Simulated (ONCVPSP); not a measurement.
## Run report: At, pseudopotential generation

System: astatine (At, Z = 85), core [Xe] 4f14, reference valence 5d10 6s2 6p5, valence charge 17.
Method: ONCV potential, LDA (Perdew-Wang 92), scalar-relativistic, made with ONCVPSP 4.0.1.

**Results in brief**

- outcome: generated, with a ghost state
- cutoffs needed: 41 Ha and 114 Ha (the cutoffs at which the residual kinetic energy of the hardest occupied pseudo-wave falls to 1 and 0.1 mHa per electron)
- ghost test: GHOST(-) flagged for s at -25.7 eV, p at -119.3 eV; no localised positive-energy state flagged (flags above 300 eV left out)
- largest excitation error: -230 meV (all-electron minus pseudo) for 5d9 6s2 6p6, out of 4 test configurations
- rms error of d²Exc/dni dnj: 4.77 mHa without and 3.57 mHa with the model core
- range over which the phases arctan(r R′/R) at the test radius agree within 0.05 rad (a looser test near the poles than one of phase shifts): p: up to about 3.3 Ha; d: over the whole range computed; s: not judged, the stored energies step over a narrow level; f: not judged, local potential alone
- hardware: 1 CPU thread, shared host
- wall time: 3.9 s

**Notes**

The potential has a bound ghost state, so it can't be used as it stands. The scattering phases part by more than π/2 and stay apart in p from about 4.0 Ha: a level there is either far displaced or one that only the pseudo-atom has.

**Input**
```
# ATOM AND REFERENCE CONFIGURATION
# atsym  z   nc   nv     iexc    psfile
  At 85.00   12    3  -001012      upf
#
#   n    l    f
    1    0    2.00
    2    0    2.00
    2    1    6.00
    3    0    2.00
    3    1    6.00
    3    2   10.00
    4    0    2.00
    4    1    6.00
    4    2   10.00
    4    3   14.00
    5    0    2.00
    5    1    6.00
    5    2   10.00
    6    0    2.00
    6    1    5.00
#
# PSEUDOPOTENTIAL AND OPTIMIZATION
# lmax
    2
#
#   l,   rc,      ep,       ncon, nbas, qcut
    0    1.70    0.00    4    8    3.10
    1    1.75    0.00    4    8    3.80
    2    1.10    0.00    5    9    9.90
#
# LOCAL POTENTIAL
# lloc, lpopt,  rc(5),   dvloc0
    2    5    1.10    0.00
#
# VANDERBILT-KLEINMAN-BYLANDER PROJECTORs
# l, nproj, debl
    0    2    3.10
    1    2    0.50
    2    0    3.20
#
# MODEL CORE CHARGE
# icmod, fcfact, rcfact
    3    2.25    1.10
#
# LOG DERIVATIVE ANALYSIS
# epsh1, epsh2, depsh
   -3.00    5.00    0.02
#
# OUTPUT GRID
# rlmax, drl
    6.00    0.01
#
# TEST CONFIGURATIONS
# ncnf
    4
# nvcnf
#   n    l    f
    3
    5    2   10.00
    6    0    2.00
    6    1    4.00
#
    3
    5    2   10.00
    6    0    2.00
    6    1    3.00
#
    3
    5    2   10.00
    6    0    2.00
    6    1    2.00
#
    3
    5    2    9.00
    6    0    2.00
    6    1    6.00
#
```

Run as:
```bash
oncvpsp.x < At.dat > At.out
```

**The program's output (extracts)**
```
ONCVPSP  (Optimized Norm-Conservinng Vanderbilt PSeudopotential)
scalar-relativistic version 4.0.1

#   n    l    f        energy (Ha)
    1    0    2.00    -3.5231924E+03
    2    0    2.00    -6.3876268E+02
    2    1    6.00    -5.4329903E+02
    3    0    2.00    -1.5583733E+02
    3    1    6.00    -1.2876719E+02
    3    2   10.00    -1.0242588E+02
    4    0    2.00    -3.6673992E+01
    4    1    6.00    -2.7809846E+01
    4    2   10.00    -1.7952549E+01
    4    3   14.00    -7.1604828E+00
    5    0    2.00    -6.8622469E+00
    5    1    6.00    -4.2962436E+00
    5    2   10.00    -1.4603595E+00
    6    0    2.00    -7.2257449E-01
    6    1    5.00    -2.5167989E-01

Reference configufation results
  iterations    24
  all-electron total energy (Ha)   -2.28559564D+04

Begin loop to  construct optimized pseudo wave functions
and semi-local pseudopoentials for all angular momenta

   Wellstate for l =  0  n =  8
     eigenvalue =   2.3774
     asymptotic potential =   2.8774
     half-point radius =  3.5487

Calculating optimized projector #   1

 for l=   0

    Fraction of norm inside rc  0.372486
    Optimizing pswf for qcut=   3.10 a_B^-1,  ecut=   4.82 Ha
    Residual kinetic energy error=  2.76D-02 Ha

    Energy error per electron        Cutoff
         Ha          eV             Ha
         0.01000     0.27211        7.52
         0.00100     0.02721       41.02
         0.00010     0.00272       56.38
         0.00001     0.00027       64.03

Calculating optimized projector #   2

 for l=   0

    Fraction of norm inside rc  0.091271
    Optimizing pswf for qcut=   3.10 a_B^-1,  ecut=   4.82 Ha
    Residual kinetic energy error=  1.56D-01 Ha

    Energy error per electron        Cutoff
         Ha          eV             Ha
         0.01000     0.27211       13.70
         0.00100     0.02721       51.43
         0.00010     0.00272       82.30
         0.00001     0.00027      107.48

   Wellstate for l =  1  n =  7
     eigenvalue =   0.2483
     asymptotic potential =   0.7483
     half-point radius =  7.3859

Calculating optimized projector #   1

 for l=   1

    Fraction of norm inside rc  0.159599
    Optimizing pswf for qcut=   3.80 a_B^-1,  ecut=   7.23 Ha
    Residual kinetic energy error=  2.41D-03 Ha

    Energy error per electron        Cutoff
         Ha          eV             Ha
         0.01000     0.27211        3.84
         0.00100     0.02721       35.05
         0.00010     0.00272       66.31
         0.00001     0.00027       90.17

Calculating optimized projector #   2

 for l=   1

    Fraction of norm inside rc  0.062624
    Optimizing pswf for qcut=   3.80 a_B^-1,  ecut=   7.23 Ha
    Residual kinetic energy error=  1.88D-03 Ha

    Energy error per electron        Cutoff
         Ha          eV             Ha
         0.01000     0.27211        4.22
         0.00100     0.02721        8.36
         0.00010     0.00272       77.37
         0.00001     0.00027       93.35

Calculating optimized projector #   1

 for l=   2

    Fraction of norm inside rc  0.530012
    Optimizing pswf for qcut=   9.89 a_B^-1,  ecut=  48.92 Ha
    Residual kinetic energy error=  4.00D-04 Ha

    Energy error per electron        Cutoff
         Ha          eV             Ha
         0.01000     0.27211       23.25
         0.00100     0.02721       41.35
         0.00010     0.00272      113.89
         0.00001     0.00027      224.83

Construct Vanderbilt / Kleinmman-Bylander projectors

B matrix Hermiticity error, ll=   0
   1   2   -3.4637E-04

  Orthonormal projector coefficients  1.2645E+01  2.2067E+00

B matrix Hermiticity error, ll=   1
   1   2    2.4852E-05

  Orthonormal projector coefficients -2.9017E+01  4.5312E+00

Model core correction analysis
  based on d2Exc/dn_idn_j

d2excae - all-electron derivatives

   -2.037835D-02   -8.704878D-03   -3.970746D-03
   -8.704716D-03   -1.946984D-02   -1.498518D-02
   -3.970691D-03   -1.498506D-02   -1.730188D-02

d2excps - pseudofunction derivatives with no core correction

   -3.384796D-02   -1.169282D-02   -5.108631D-03
   -1.169276D-02   -2.072915D-02   -1.569244D-02
   -5.108633D-03   -1.569236D-02   -1.761302D-02

rms 2nd derivative error    4.767477E-03

rmatch, rhocmatch    0.9517   13.5047

Teter function model core charge with specified parameters

d2excps - pseudofunction derivatives with core correction

   -3.017852D-02   -1.136087D-02   -5.006751D-03
   -1.136077D-02   -2.068077D-02   -1.567662D-02
   -5.006740D-03   -1.567655D-02   -1.760760D-02

rms 2nd derivative error    3.571725E-03

Pseudoatom total energy  -95.663127

Diagnostic tests using Vanderbilt-Kleinman-Bylander pseudopotentials
  1 or more projectors used as specified by nproj input data

   l    rcore       rmatch      e in        delta e   norm test  slope test

   0   1.7002256   1.7518481  -0.7225745   0.0000000   1.0003264   1.0005021
   0   1.7002256   1.7518481   2.3774255   0.0000027   1.0003815   1.0003815

   1   1.7518481   1.8050380  -0.2516799   0.0000041   1.0000562   1.0000459
   1   1.7518481   1.8050380   0.2483201   0.0000143   1.0001912   1.0001912

   2   1.1052282   1.1387853  -1.4603595  -0.0000134   1.0000028   1.0000359

 Testing for bound ghosts
   n   l    E NL Schr. Eq   E Basis Diag.   E Cutoff

       0                       -0.942825     90.14  WARNING - GHOST(-)
   1   0       -0.722574       -0.720617     90.14

       1                       -4.384501     97.62  WARNING - GHOST(-)
   2   1       -0.251676       -0.233989     97.62

 Testing for highly-localized positive-energy ghosts
       l    <radius>/rc     E Basis Diag.   E Cutoff

       1        0.565610       41.026657     97.62  WARNING - GHOST(+)

Test configuration 0

   n   l     f        eae           eps        diff
   1   0  2.0000-3523.19236758
   2   0  2.0000 -638.76268126
   2   1  6.0000 -543.29902677
   3   0  2.0000 -155.83733481
   3   1  6.0000 -128.76718731
   3   2 10.0000 -102.42588163
   4   0  2.0000  -36.67399155
   4   1  6.0000  -27.80984646
   4   2 10.0000  -17.95254928
   4   3 14.0000   -7.16048283
   5   0  2.0000   -6.86224686
   5   1  6.0000   -4.29624360
   5   2 10.0000   -1.46035945   -1.46037285   -1.34D-05
   6   0  2.0000   -0.72257449   -0.72257447    2.05D-08
   6   1  5.0000   -0.25167989   -0.25167575    4.14D-06

    Total energies and differences
      AE_ref= -2.28559564D+04  AE_tst= -2.28559564D+04  dif=  0.00D+00
      PS_ref= -9.56631269D+01  PS_tst= -9.56631269D+01  dif= -2.84D-14
      PSP excitation error=  2.84D-14

Test configuration 1

   n   l     f        eae           eps        diff
   1   0  2.0000-3523.52722518
   2   0  2.0000 -639.09645326
   2   1  6.0000 -543.63289233
   3   0  2.0000 -156.17070519
   3   1  6.0000 -129.10056443
   3   2 10.0000 -102.75923547
   4   0  2.0000  -37.00705123
   4   1  6.0000  -28.14286656
   4   2 10.0000  -18.28551640
   4   3 14.0000   -7.49339592
   5   0  2.0000   -7.19420005
   5   1  6.0000   -4.62783895
   5   2 10.0000   -1.79031047   -1.78939505    9.15D-04
   6   0  2.0000   -1.03573749   -1.03570991    2.76D-05
   6   1  4.0000   -0.53996555   -0.53996689   -1.34D-06

    Total energies and differences
      AE_ref= -2.28559564D+04  AE_tst= -2.28555637D+04  dif=  3.93D-01
      PS_ref= -9.56631269D+01  PS_tst= -9.52702012D+01  dif=  3.93D-01
      PSP excitation error= -1.93D-04

Test configuration 2

   n   l     f        eae           eps        diff
   1   0  2.0000-3523.90722443
   2   0  2.0000 -639.47449482
   2   1  6.0000 -544.01109616
   3   0  2.0000 -156.54796503
   3   1  6.0000 -129.47783384
   3   2 10.0000 -103.13647481
   4   0  2.0000  -37.38367397
   4   1  6.0000  -28.51940628
   4   2 10.0000  -18.66195209
   4   3 14.0000   -7.86972391
   5   0  2.0000   -7.56857081
   5   1  6.0000   -5.00145790
   5   2 10.0000   -2.16094089   -2.15831414    2.63D-03
   6   0  2.0000   -1.38175846   -1.38159373    1.65D-04
   6   1  3.0000   -0.85844494   -0.85840423    4.07D-05

    Total energies and differences
      AE_ref= -2.28559564D+04  AE_tst= -2.28548670D+04  dif=  1.09D+00
      PS_ref= -9.56631269D+01  PS_tst= -9.45732003D+01  dif=  1.09D+00
      PSP excitation error= -5.33D-04

Test configuration 3

   n   l     f        eae           eps        diff
   1   0  2.0000-3524.32505694
   2   0  2.0000 -639.88941503
   2   1  6.0000 -544.42625329
   3   0  2.0000 -156.96166625
   3   1  6.0000 -129.89154708
   3   2 10.0000 -103.55015443
   4   0  2.0000  -37.79635606
   4   1  6.0000  -28.93195453
   4   2 10.0000  -19.07433810
   4   3 14.0000   -8.28194071
   5   0  2.0000   -7.97767597
   5   1  6.0000   -5.40934687
   5   2 10.0000   -2.56436766   -2.55903364    5.33D-03
   6   0  2.0000   -1.75318362   -1.75264381    5.40D-04
   6   1  2.0000   -1.20046305   -1.20024107    2.22D-04

    Total energies and differences
      AE_ref= -2.28559564D+04  AE_tst= -2.28538399D+04  dif=  2.12D+00
      PS_ref= -9.56631269D+01  PS_tst= -9.35456118D+01  dif=  2.12D+00
      PSP excitation error= -9.44D-04

Test configuration 4

   n   l     f        eae           eps        diff
   1   0  2.0000-3523.43900349
   2   0  2.0000 -639.01913873
   2   1  6.0000 -543.55515685
   3   0  2.0000 -156.08726719
   3   1  6.0000 -129.01697655
   3   2 10.0000 -102.67736617
   4   0  2.0000  -36.91762385
   4   1  6.0000  -28.05270822
   4   2 10.0000  -18.19502181
   4   3 14.0000   -7.40184129
   5   0  2.0000   -7.08046750
   5   1  6.0000   -4.50005620
   5   2  9.0000   -1.63045782   -1.64625467   -1.58D-02
   6   0  2.0000   -0.79173564   -0.79352871   -1.79D-03
   6   1  6.0000   -0.28692030   -0.28624585    6.74D-04

    Total energies and differences
      AE_ref= -2.28559564D+04  AE_tst= -2.28546809D+04  dif=  1.28D+00
      PS_ref= -9.56631269D+01  PS_tst= -9.43791295D+01  dif=  1.28D+00
      PSP excitation error= -8.47D-03
```

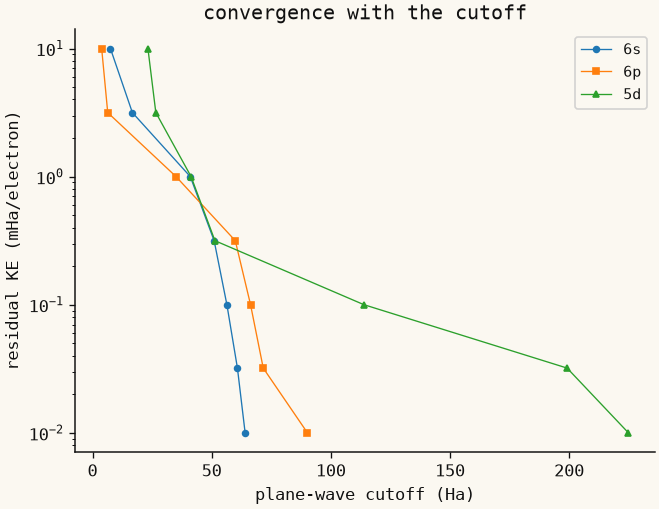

**Figure 1.** Residual kinetic energy of the pseudo-waves (the first of each channel, and further valence shells) beyond the plane-wave cutoff, as the generator prints it.

- Cutoffs for the occupied states: 41 Ha for 1 mHa and 114 Ha for 0.1 mHa per electron. The first is set by 5d.
- Cutoffs for 1 mHa per electron: 5d: 41 Ha; 6s: 41 Ha; 6p: 35 Ha. The potential isn't sound: its ghost test gives GHOST(-) flagged for s at -25.7 eV, p at -119.3 eV; no localised positive-energy state flagged (flags above 300 eV left out).

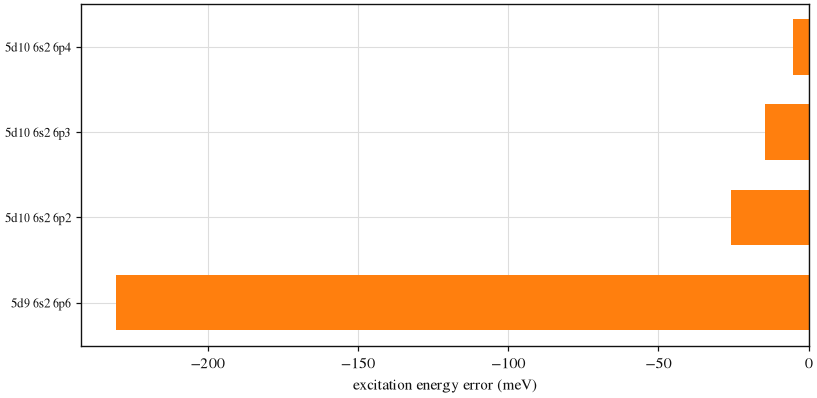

**Figure 2.** Errors, all-electron minus pseudo, of the energies of valence configurations relative to the unpolarised reference 5d10 6s2 6p5.

- Worst configuration: 5d9 6s2 6p6 (neutral): the error is -230 meV on an all-electron energy of +34.71 eV relative to the reference, or 0.66 %.
- Errors in meV: 5d10 6s2 6p4: -5.3; 5d10 6s2 6p3: -15; 5d10 6s2 6p2: -26; 5d9 6s2 6p6: -230.
- Configurations within 10 meV and within 50 meV: 1 and 3 of 4.

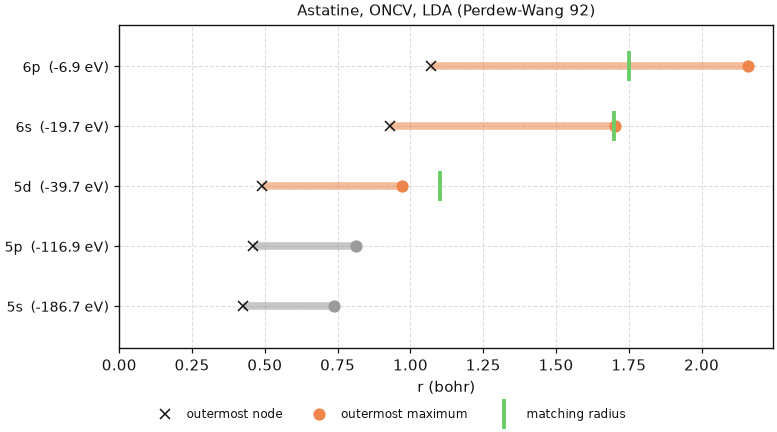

**Figure 3.** Outer shells of the all-electron reference atom: each bar runs from the outermost node (or the nucleus) to the outermost maximum of u(r); the tick is the radius chosen for the pseudo-wave. Shells without a tick have no pseudo-wave of their own. Levels, nodes and maxima are from ld1.x, scalar-relativistic.

- Radii against the shells: 5d: 1.10 bohr, outside the maximum; 6s: 1.70 bohr, between node and maximum; 6p: 1.75 bohr, between node and maximum.

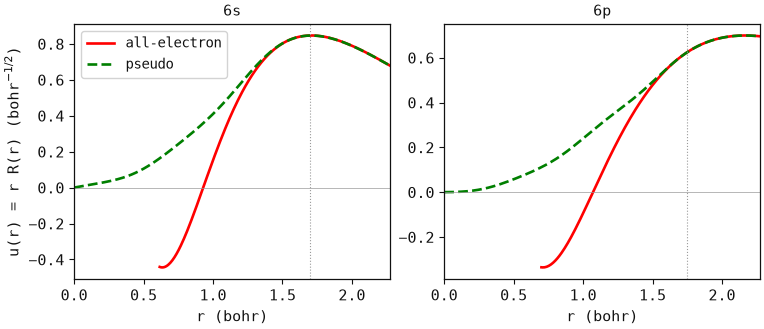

**Figure 4.** Partial waves u(r) = r R(r), all-electron (solid) and pseudo (dashed). Dotted lines mark the matching radii. The innermost oscillations of some all-electron curves aren't drawn. Pseudo-waves: 6s has no node; 6p has no node.
